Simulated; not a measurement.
**C$_{7}$H$_{16}$O: density, localisation and related maps**

```xyz
24

C    -0.8589   -2.9004    1.8359
C    -0.2278   -1.8915    0.8912
C    -0.0591   -0.5242    1.5364
C     0.6369    0.5252    0.6763
O     1.9916    0.1805    0.4251
C    -0.1034    0.8410   -0.6151
C     0.4617    2.0416   -1.3552
C    -0.2438    2.3078   -2.6731
H    -1.8500   -2.5687    2.1579
H    -0.2489   -3.0322    2.7337
H    -0.9729   -3.8785    1.3631
H     0.7488   -2.2729    0.5691
H    -0.8409   -1.8079   -0.0119
H     0.5184   -0.6337    2.4608
H    -1.0437   -0.1385    1.8268
H     0.7026    1.4467    1.2657
H     1.9991   -0.5990   -0.1376
H    -1.1624    1.0117   -0.3857
H    -0.0742   -0.0385   -1.2722
H     0.3861    2.9252   -0.7108
H     1.5304    1.8825   -1.5257
H     0.1747    3.1781   -3.1837
H    -0.1528    1.4523   -3.3489
H    -1.3113    2.4933   -2.5221
```

Geometry: PBE0-D4/def2-TZVP.

Computed with an electronic-structure code, RKS PBE0-D4/def2-TZVPP.

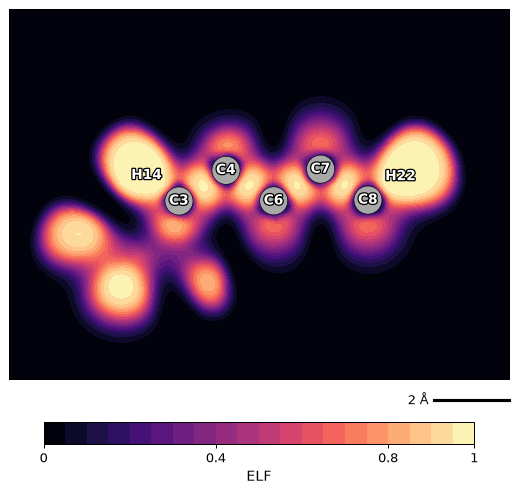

Figure 1. Electron localisation function on the plane of atoms C6, C7 and C8. Grey discs cover the atomic cores.

Interpret the plot.

Answer.
- The section cuts through C and H sites.
- C–C (1.52 Å): the ELF peaks at about 0.95 between the atoms (localised, covalent bonding).
- C–H (1.10 Å): the ELF climbs to about 1 towards the hydrogen, as it does in any bond to H (an ordinary covalent bond to hydrogen).

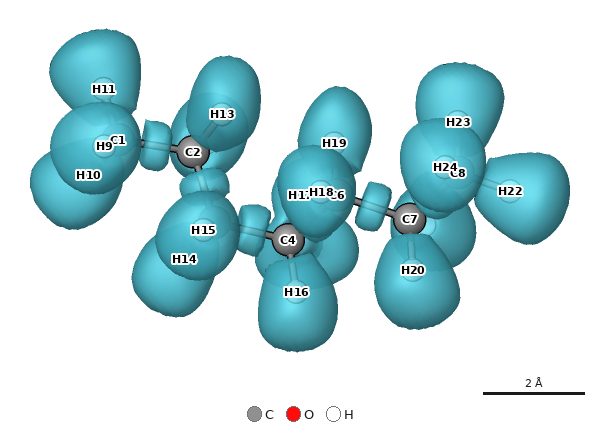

Figure 2. Isosurface of the electron localisation function at 0.75 (cyan), seen at a tilt. Core shells and regions of very low density are left out.

Where are the electrons localised?

Answer. At this value the surface marks out six regions between bonded C–C atoms (shared pairs), 15 regions around hydrogen nuclei and one joined region spread over several atoms (H, O), in which their bonds and any lone pairs are merged.


C–O (1.42 Å): the ELF peaks at about 0.90 between the atoms (a shared but strongly polarised pair).

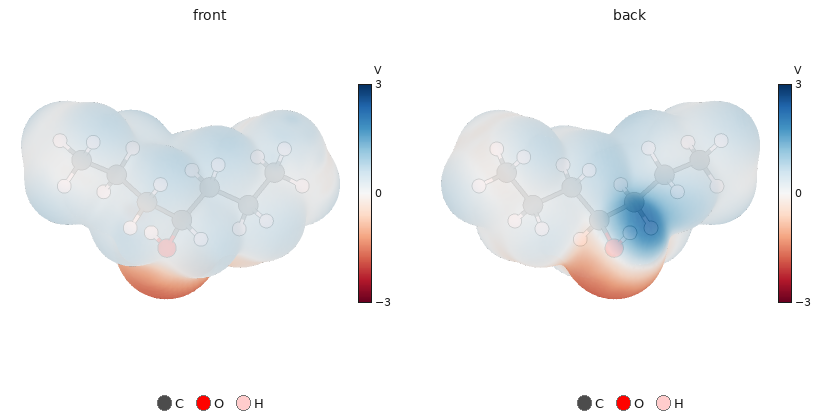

Figure 3. The electrostatic potential painted on the density surface at 0.002 e/bohr³, seen from the front and from behind; the colour scale runs from red (negative) to blue (positive).

Where is the surface potential most negative and most positive?

Answer. The most negative region (about −1.7 V) lies over O5, the most positive (about +2.0 V) over H17. O5 is a likely acceptor of a hydrogen bond.

Run time: the PBE0-D4/def2-TZVPP single point behind this (24 atoms in its input) took 6 s of wall time on one NVIDIA H100 GPU, with 4 threads of AMD EPYC 7R13. The command was `dft run in.yaml --threads 4 --pin off --events-out ev --progress --plain --max-ram 66560MiB --backend cuda --devices 0, --max-vram 37GiB`. The host and GPU were shared, and the program was a development build.
